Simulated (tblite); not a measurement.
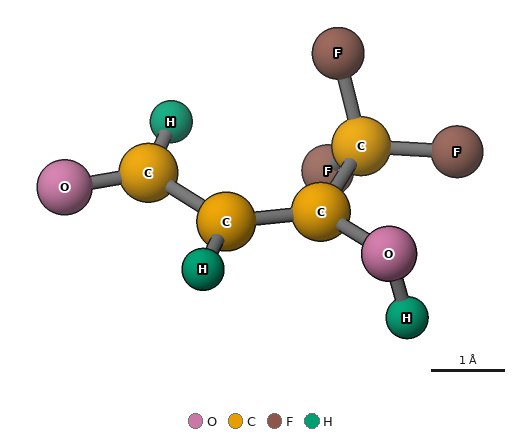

**Figure 1.** The starting structure (ball-and-stick view, seen at a tilt). Bond lengths as drawn: C–C 1.34 to 1.53 Å, C–F 1.33 to 1.35 Å, C–H 1.08 to 1.10 Å, C–O 1.20 to 1.35 Å and H–O 0.96 Å.

## Run report: C$_{4}$H$_{3}$F$_{3}$O$_{2}$, saddle-point search

C$_{4}$H$_{3}$F$_{3}$O$_{2}$, computed with GFN2-xTB saddle search (eigenvector following) and harmonic vibrations, gas phase (tblite 0.8.0).

**Input file**
```
{"job": {"xc": "GFN2-xTB", "basis": "xTB", "kind": "saddle"}, "charge": 0, "multiplicity": 1}
O      2.823940     0.282289     1.126179
C      1.717257    -0.072139     0.822889
C      0.773829     0.804874     0.114756
C     -0.456453     0.480841    -0.292155
O     -1.310803     1.366456    -0.858741
C     -1.056237    -0.909088    -0.068148
F     -0.301423    -1.874927    -0.626226
F     -2.267667    -1.009793    -0.613698
F     -1.172068    -1.220742     1.229008
H      1.348761    -1.082028     1.064123
H      1.130309     1.808142    -0.079748
H     -1.229444     1.426114    -1.818239
```

The first line tells a small driver script what to run in tblite; the rest is the geometry in Å.

Launched with:
```bash
OMP_NUM_THREADS=1 python <driver script> task.json out
```

**Log**
```
step      E/eV     max force
  0    -880.71586   0.0324
  1    -880.71584   0.0124
  2    -880.71584   0.0000
lowest wavenumbers (cm-1): -529.2 42.9 94.8 131.4 214.3 234.1
```

**Trajectory as extended XYZ (Å, eV, eV/Å), 3 frames, from step=0 to step=2**
```
12
Properties=species:S:1:pos:R:3:forces:R:3 step=0 energy=-880.71586
O     2.8239    0.2823    1.1262    0.0040  -0.0180   0.0060
C     1.7173   -0.0721    0.8229    0.0130   0.0060   0.0000
C     0.7738    0.8049    0.1148   -0.0110   0.0000  -0.0050
C    -0.4565    0.4808   -0.2922    0.0000  -0.0050  -0.0010
O    -1.3108    1.3665   -0.8587    0.0120  -0.0050  -0.0100
C    -1.0562   -0.9091   -0.0681   -0.0040   0.0030  -0.0040
F    -0.3014   -1.8749   -0.6262    0.0070   0.0220  -0.0070
F    -2.2677   -1.0098   -0.6137   -0.0050   0.0010   0.0020
F    -1.1721   -1.2207    1.2290   -0.0050   0.0090  -0.0030
H     1.3488   -1.0820    1.0641    0.0020   0.0040   0.0010
H     1.1303    1.8081   -0.0797    0.0010   0.0080   0.0060
H    -1.2294    1.4261   -1.8182   -0.0130  -0.0250   0.0160
12
Properties=species:S:1:pos:R:3:forces:R:3 step=1 energy=-880.71584
O     2.8270    0.2748    1.1158   -0.0060  -0.0020  -0.0020
C     1.7152   -0.0715    0.8224    0.0040   0.0010   0.0010
C     0.7711    0.8076    0.1164    0.0010   0.0000   0.0000
C    -0.4589    0.4812   -0.2898   -0.0020   0.0010   0.0000
O    -1.3165    1.3592   -0.8629    0.0030  -0.0010  -0.0120
C    -1.0561   -0.9093   -0.0664    0.0000   0.0000   0.0000
F    -0.2986   -1.8693   -0.6309   -0.0010   0.0010   0.0000
F    -2.2686   -1.0121   -0.6087    0.0000   0.0000   0.0000
F    -1.1680   -1.2250    1.2299    0.0000   0.0000  -0.0010
H     1.3409   -1.0773    1.0719    0.0010   0.0020   0.0000
H     1.1275    1.8110   -0.0781    0.0000   0.0000   0.0000
H    -1.2151    1.4306   -1.8195   -0.0020   0.0000   0.0120
12
Properties=species:S:1:pos:R:3:forces:R:3 step=2 energy=-880.71584
O     2.8271    0.2746    1.1154    0.0000   0.0000   0.0000
C     1.7151   -0.0715    0.8225    0.0000   0.0000   0.0000
C     0.7711    0.8076    0.1165    0.0000   0.0000   0.0000
C    -0.4589    0.4813   -0.2898    0.0000   0.0000   0.0000
O    -1.3163    1.3592   -0.8630    0.0000   0.0000   0.0000
C    -1.0560   -0.9093   -0.0665    0.0000   0.0000   0.0000
F    -0.2985   -1.8692   -0.6311    0.0000   0.0000   0.0000
F    -2.2686   -1.0121   -0.6087    0.0000   0.0000   0.0000
F    -1.1679   -1.2252    1.2298    0.0000   0.0000   0.0000
H     1.3407   -1.0770    1.0725    0.0000   0.0000   0.0000
H     1.1275    1.8110   -0.0782    0.0000   0.0000   0.0000
H    -1.2153    1.4307   -1.8193    0.0000   0.0000   0.0000
```

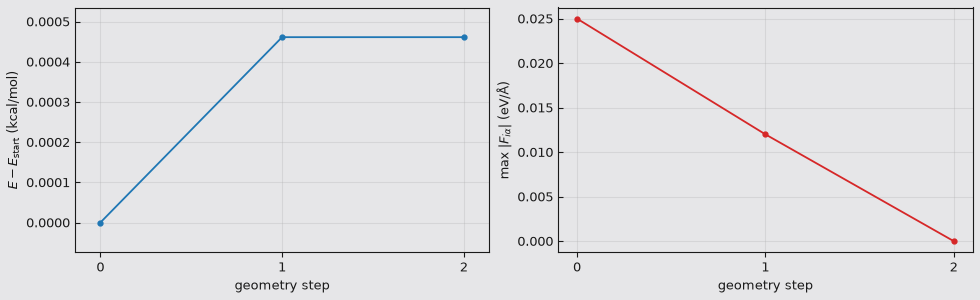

**Figure 2.** Progress of the saddle-point search, step by step (steps are counted from 0). The largest move after the best rigid fit is that of H12, 0.015 Å. Largest moves by element: H 0.015 Å, O 0.014 Å, F 0.008 Å, C 0.004 Å. After 2 geometry steps the energy has risen by next to nothing (0.0 kcal/mol). Largest force component: 0.025 eV/Å at the start, under 0.0001 eV/Å at the end. (Atoms are counted from 1 in the order of the input.)

**Summary**

| quantity | value |
| --- | --- |
| outcome | converged |
| total energy | −880.7158 eV |
| point group | C1 |
| hardware | 1 CPU thread, shared host |
| wall time | 1.5 s |
| peak memory | 0.19 GiB |

Hardware used: one thread of AMD EPYC 7B13. The machine was shared with other jobs.
